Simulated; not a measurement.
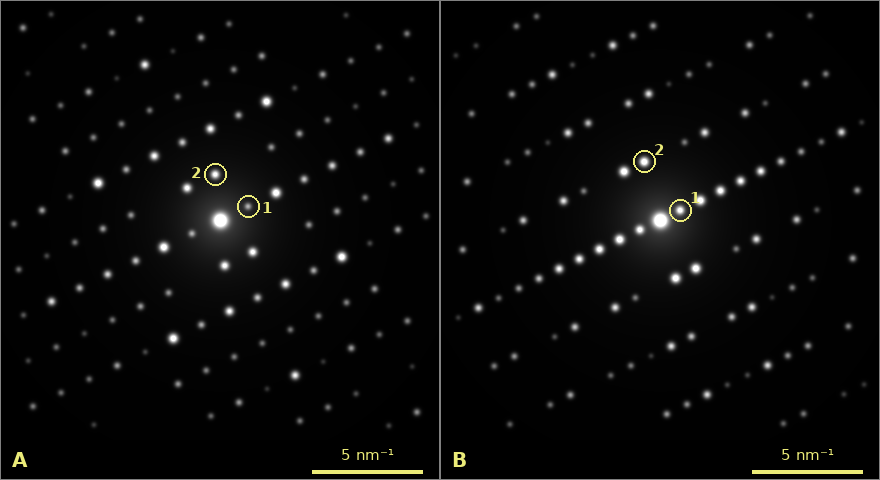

Kinematic electron diffraction patterns (300 kV, B = 0.5 Å², same scale) along [111] of the run's own cell, for the start and the end of one relaxation of K3H with the program, DFT PBE, scalar-relativistic, plane waves, PAW. k mesh 6×6×6. The start is a generated model structure, and the relaxation ends in the nearest stationary point of its symmetry, not necessarily the ground state. Spot 1 is -1 1 0 and spot 2 is -1 0 1 in both.

Start structure:

```
K H
1.0
     8.07809    0.00000    0.00000
    -4.03904    6.99583    0.00000
     0.00000    0.00000    6.48770
K H
6 2
Cartesian
  4.0390 4.5388 1.6219
  -1.9112 5.7673 4.8658
  2.1279 1.2285 1.6219
  0.0000 2.4571 4.8658
  5.9502 1.2285 1.6219
  1.9112 5.7673 4.8658
  0.0000 4.6639 1.6219
  4.0390 2.3319 4.8658
```

> Which pattern belongs to the start structure, and which to the relaxed one?

A is the start: its cell gives d(1) = 6.996 Å, d(2) = 4.757 Å and an angle of 70.1°. B is the relaxed structure, with d(1) = 9.736 Å (+39.2 %), d(2) = 3.618 Å (-23.9 %) and 79.3°.

> Name reflections whose intensity changes strongly on relaxation.

1 1 -2, 4 -5 1, 5 -7 2 fade out of sight; 2 -4 2 goes from 100 to 0.31 % of the strongest spot; 6 -5 -1 goes from 0.64 to 19 % of the strongest spot; 1 -1 0 goes from 8 to 50 % of the strongest spot.

> What did the relaxation do to the structure and the energy?

The volume changed by +16.4 % to 53.33 Å³ an atom; with the mean shift removed, the atoms moved by up to 0.88 Å relative to the cell; the space group stayed P6_3/mmc (No. 194); the free energy fell by 270 meV an atom. Relaxed cell: a = 11.243 Å, b = 11.243 Å, c = 3.897 Å, α = 90.00°, β = 90.00°, γ = 120.00°.

Cost: the PBE cell relaxation behind this (8 atoms in its input) needed 3.7 min of wall time on one thread of Intel Xeon 6975P-C (Granite Rapids), with a peak memory of 0.77 GiB. The command was `dft run input.yaml --threads 1 --pin off --max-ram 2560MiB --backend cpu --events-out ev --progress --plain --runs-dir out`. The host was shared with other jobs. The program was a development build.
